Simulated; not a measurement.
# LiMoN2 (R3m): Hubbard U and Hund's J by constrained RPA

Aim: U, U′ and J for the Mo d shell of LiMoN2 (R3m).

Calculated with an electronic-structure code; non-magnetic LDA, then constrained RPA, plane waves, PAW.

## (1) Set-up

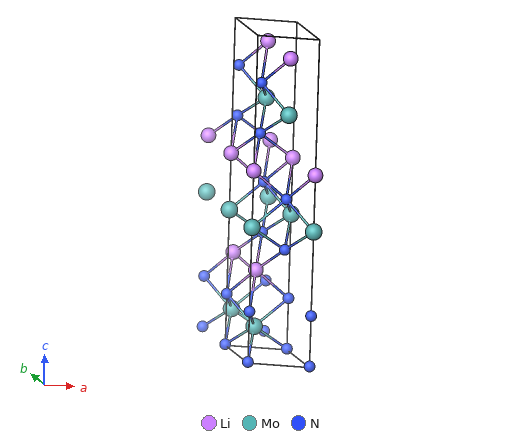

The cell as given, slightly off an axis (lithium purple, molybdenum teal, nitrogen blue). 1×2×1 cells are drawn. This picture shows the conventional cell, with its axes. Bonds to atoms that aren't drawn are left out. Some periodic images of atoms are drawn too.

The cell and positions are those that the Materials Project relaxed with its own functionals (PBE, PBE+U or r2SCAN), kept fixed. At the settings of the band run the largest force is still 0.49 eV/Å. The default PAW set here is soft_2. Its files were made with PBE.

## (2) LDA bands and orbital weights

This step: DFT, LDA, plane waves, PAW.

File input.yaml:

```yaml
crystal:
  lattice:
    - [-1.66933958, 0.0, 5.29899402]
    - [0.83466979, -1.44569048, 5.29899402]
    - [0.83466979, 1.44569049, 5.29899402]
  atoms:
    - { symbol: Li, position: [0.41359667, 0.41359667, 0.41359667] }
    - { symbol: Mo, position: [0.58592323, 0.58592323, 0.58592323] }
    - { symbol: "N", position: [0.84262502, 0.84262502, 0.84262502] }
    - { symbol: "N", position: [0.99655408, 0.99655408, 0.99655408] }
kpoints:
  mp_grid: { grid: [12, 12, 12] }
  band_path:
    path:
      - [[0.0, 0.0, 0.0], [0.5, 0.5, 0.5], [0.81679273, 0.18320727, 0.5]]
      - [[0.5, -0.18320727, 0.18320727], [0.5, 0.0, 0.0], [0.0, 0.0, 0.0], [0.34160363, -0.34160363, 0.0]]
      - [[0.65839637, 0.0, 0.34160363], [0.5, 0.0, 0.5], [0.0, 0.0, 0.0]]
    npoints: 10
hamiltonian:
  xc: lda
scf:
  occupations: { method: gaussian, width: 0.08 }
  n_extra_bands: 19
  max_iter: 150
output:
  eigenvalues: true
  forces: true
  stress: true
  fatbands: true
  write_density: true
  write_potential: true
  elf: true
  volumetric_format: npy
```

Command:

```
$ dft run input.yaml --threads 4 --pin off --max-ram 9216MiB --backend cpu --events-out ev --progress --plain --runs-dir out
```

Numbers of over 12 decimals in the logs are rounded to 6 here.

The log of the run:

```text
basis.fft_grid_basis auto: the FFT boxes are laid along the combinations [[1, -1, 0], [0, 1, 0], [0, -1, 1]] of the cell's own vectors, 2.891, 5.556 and 2.891 Å long. The dense box has 20×40×20 points. Along the cell's own vectors, as sized, it would have 40×40×40, 4.00 times as many. Of the 6 symmetry operations that the crystal satisfies within crystal.symmetry.tolerance (time reversal apart; of a slab, those that  [...]
scf.n_extra_bands = 19 over 14 filled bands (N_el = 27.0): the run solves 33 bands
Engine: dft, aarch64-unknown-linux-gnu
Pseudopotentials: kind: paw
Pseudopotential: Li, paw, valence charge 3, recommended cutoff 420 eV (normal), Li.paw
Pseudopotential: Mo, paw, valence charge 14, recommended cutoff 420 eV (normal), Mo.paw
Pseudopotential: N, paw, valence charge 5, recommended cutoff 420 eV (normal), N.paw
Functional definition: SPW92
  exchange = slater_x
  correlation = pw_c
Crystal: 4 atoms, lattice volume = 38.365 Å³
Basis set: ecut = 420 eV, 755 PW (Γ), FFT grids on a1−a2, a2, −a2+a3
Bands: 33, of which v1, the nominal top of the filled ones, is band 14 counted from 1 (13 counted from 0)
Symmetry: 6 space group operations
Space group: R3m (ITA 160), of the structure as read, at distance tolerance 3.4e-5 Å
k-points: 189 of 1728 (time reversal used)
Non-local potential: Li, projectors of the file, l = 0: 3, l = 1: 2, l = 2: 1
Non-local potential: Mo, projectors of the file, l = 0: 3, l = 1: 2, l = 2: 2, l = 3: 1
Non-local potential: N, projectors of the file, l = 0: 2, l = 1: 2, l = 2: 1
PAW form: soft (Blöchl's): semilocal exchange-correlation on the pseudo side does not see the compensation charge
PAW frozen core: Mo, regenerated for the run's functional, and the local potential with it (the file was generated under x = pbe(κ = 0.804, μ = 0.219515), c = pbe(β = 0.066725))
PAW frozen core: N, regenerated for the run's functional, and the local potential with it (the file was generated under x = pbe(κ = 0.804, μ = 0.219515), c = pbe(β = 0.066725))
PAW one-centre angular grid: Li, 110 points (default); XC on 64 Gauss nodes
PAW one-centre angular grid: Mo, 590 points (default); XC on 64 Gauss nodes
PAW one-centre angular grid: N, 110 points (default); XC on 64 Gauss nodes
Initial density: superposition of atomic densities (neutral atoms: chi_scale 0, normalization atom), corrected by the library's trained network
Initial wavefunctions: pseudopotential atomic-orbital guess
Functional: x = slater, c = lda
SCF iter   1: F=—  HF=-5794.976620 eV  |F-HF|=—  |Δ(HF+E_count)|=         —  Δρ=2.29e-2  dr2=1.96e-1  ethr=1.77e-3  ⟨swp⟩=5.2  Hψ=30071  notcnv=0  defer=1258
preconditioner: auto → Kerker (q_TF=auto, 2.573 Å⁻¹)  [metal: Δε(μ)=0.007 eV  Ē_g=21.015 eV  σ=0.080 eV  W_gap=0.05  n_scr=10 (ndim 8)  ℏωp=24.7 eV  f_vac=0.000  D(μ)=2.26/eV (n_scr^D=28)]
SCF iter   2: F=—  HF=-5794.951755 eV  |F-HF|=—  |Δ(HF+E_count)|=   2.49e-2  Δρ=1.20e-2  dr2=5.76e-2  ethr=7.27e-4  ⟨swp⟩=1.0  Hψ=7749  notcnv=0  defer=1599
SCF iter   3: F=—  HF=-5794.942427 eV  |F-HF|=—  |Δ(HF+E_count)|=   9.33e-3  Δρ=1.55e-3  dr2=1.31e-3  ethr=2.13e-4  ⟨swp⟩=1.7  Hψ=4454  notcnv=0  defer=1647
SCF iter   4: F=—  HF=-5794.942169 eV  |F-HF|=—  |Δ(HF+E_count)|=   2.59e-4  Δρ=4.42e-4  dr2=1.88e-4  ethr=4.84e-6  ⟨swp⟩=2.0  Hψ=4472  notcnv=0  defer=1647
SCF iter   5: F=—  HF=-5794.942118 eV  |F-HF|=—  |Δ(HF+E_count)|=   5.08e-5  Δρ=1.36e-4  dr2=2.78e-5  ethr=6.97e-7  ⟨swp⟩=2.0  Hψ=4564  notcnv=0  defer=1647
SCF iter   6: F=—  HF=-5794.942112 eV  |F-HF|=—  |Δ(HF+E_count)|=   5.42e-6  Δρ=3.31e-5  dr2=8.13e-7  ethr=1.03e-7  ⟨swp⟩=2.0  Hψ=4340  notcnv=0  defer=1647
SCF iter   7: F=-5794.942112 eV  HF=-5794.942112 eV  |F-HF|=1.36e-8  |Δ(HF+E_count)|=   1.33e-7  Δρ=7.56e-6  dr2=3.33e-8  ethr=3.70e-10  ⟨swp⟩=13.7  Hψ=41980  notcnv=0
SCF 1 converged in 7 iterations: F = -5794.942112 eV  dr2 = 3.33e-8
  greatest PAW one-centre occupation: 1.000 electrons in one spin orbital (limit 2), on the Li atom at site 0 (counted from 0), in its partial waves of l = 0
NSCF: frozen V_eff on 73 k-points
SCF converged after 7 iterations
Free energy (F): -5794.942112 eV
Harris-Foulkes:  -5794.942112 eV  (|F-HF|=1.36e-8)
Internal energy: -5794.933299 eV  (E = F + TS)
E sigma→0 (E₀):  -5794.937706 eV
Entropy (-TS):   -0.008813 eV (-2.203 meV/atom)
Fermi energy:    11.482149 eV
--- Per-component energies (eV) ---
  E_band       = -196.843493
  E_kinetic    = 722.671422
  E_local      = -1819.866863  (includes V_loc(G=0)·N_el)
  E_nonlocal   = 206.667623
  E_hartree    = 642.787709
  E_xc         = -312.321412
  E_vxc        = -394.941737  (∫ρ·V_xc dr)
  E_paw        = -3342.413893  (= ΣΔE_a)
  E_vpaw       = -196.949334  (= ΣTr[D̂ρ^β])
  E_aug_tail   = 0.000273  (compensation charges beyond the density's cutoff)
  E_ewald      = -1893.091061
  E_core_change = 0.632904  (= ΣΔE_core)
  E_smearing   = -0.008813  (= −TS)
  E_closure    = 0.000000  (closes the sum)
  Σ components = -5794.942112   (vs F -5794.942112, Δ=0.00e0)
--- Forces (eV/Å), atoms counted from 1 ---
  atom   1  Li     0.00000000    -0.00000000    -0.02460805
  atom   2  Mo     0.00000000    -0.00000000    -0.02225075
  atom   3  N      0.00000000     0.00000000     0.48551509
  atom   4  N      0.00000000    -0.00000000    -0.43877528
  max |Σ_I F_I| component: 1.19e-4 eV/Å
--- Stress (GPa, compression-positive) ---
       -9.210216       0.000000       0.000000
        0.000000      -9.210216       0.000000
        0.000000       0.000000      -9.020669
  P = ⅓ Tr σ = -9.1470 GPa (-91.470 kbar)
--- Band table (eV; the first three rows and the last of 189) ---
  k-point 0: bands = [... 10 lower, 9.7527, 9.7527, 11.5777, 12.8237, 15.4560, 15.4560, 15.8190, 15.8190, ... 15 higher]
  k-point 1: bands = [... 10 lower, 9.4598, 9.5759, 11.7070, 12.7384, 15.4195, 15.6104, 15.6670, 15.8224, ... 15 higher]
  k-point 2: bands = [... 10 lower, 8.8791, 9.1519, 11.7463, 12.3458, 15.4454, 15.5458, 15.5814, 16.2625, ... 15 higher]
  k-point 188: bands = [... 10 lower, 9.7798, 9.7798, 9.8219, 13.8152, 15.5285, 15.5285, 15.7292, 15.7292, ... 15 higher]
```

The job ended after 7.8 s (4 threads of Arm Neoverse V2, shared host; peak memory 0.53 GiB).

In the SCF lines HF is the Harris–Foulkes energy and dr2 the Hartree energy of the density residual, in eV; the loop may stop once dr2 is under the threshold and the program's other checks hold. Hψ counts applications of the Hamiltonian.

This step gave:

| Item | Value |
| --- | --- |
| pressure | -9.147 GPa |

The electronic bands at the labelled points (eV, zero at the Fermi level):

```csv
point,band 10,band 11,band 12,band 13,band 14,band 15,band 16,band 17
Γ,-3.50,-1.73,-1.73,0.10,1.34,3.97,3.97,4.34
T,-3.51,-1.70,-1.70,-1.66,2.33,4.05,4.05,4.25
H2,-3.48,-3.33,-2.06,-1.10,0.13,2.21,5.42,5.72
jump to H0,-3.48,-3.33,-2.06,-1.10,0.13,2.21,5.42,5.72
L,-3.95,-3.60,-0.82,-0.52,0.25,3.72,3.90,5.51
Γ,-3.50,-1.73,-1.73,0.10,1.34,3.97,3.97,4.34
S0,-3.57,-3.29,-1.96,-1.19,0.17,2.15,5.41,5.78
jump to S2,-3.57,-3.29,-1.96,-1.19,0.17,2.15,5.41,5.78
F,-3.86,-3.49,-1.33,-1.04,0.42,3.65,3.93,5.17
Γ,-3.50,-1.73,-1.73,0.10,1.34,3.97,3.97,4.34
```

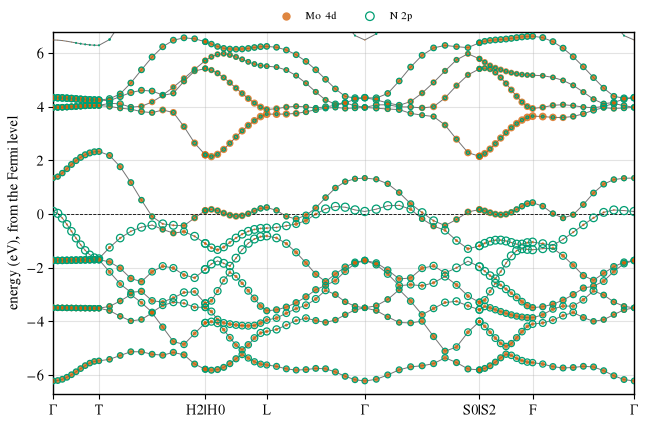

Electronic bands along the path; dots are coloured as in the legend, and their area grows with the weight.

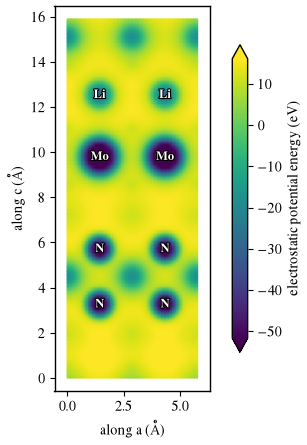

Electrostatic potential energy in the ac plane of the conventional cell at fractional y = 0.000, with atoms of Li and Mo and N within 0.2 Å of it. With pseudopotentials it is smooth inside the atoms' cores, unlike the true potential. The map starts off the cell's origin, so that atoms lie inside it.

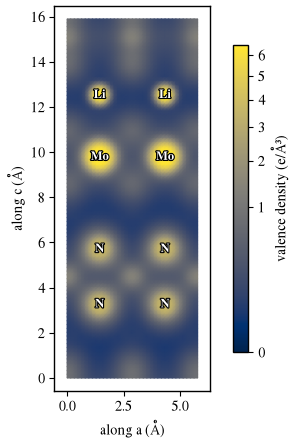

Valence density in the ac plane of the conventional cell at fractional y = 0.000, with atoms of Li and Mo and N within 0.2 Å of it. It is the smooth field of the valence electrons, not physical close to the nuclei. The map starts off the cell's origin, so that atoms lie inside it. The colour scale is stretched toward low values.

(Part 1 of 2 ends here.)

[Paths, hosts, dates, memory and timing lines, banners, echoed tables and standing remarks are left out of the program output.]

[Logs are printed without paths, hosts, clocks, repeated set-up lines and the standing remarks that a program may print on its own settings, such as how far it seeks lower states.]

[Runs of the session that timed out or met a known fault of the program may be left out.]

[Hosts, paths, dates, database ids (printed as entryN), source tags and the programs' standing remarks are cut or masked in the printed files.]
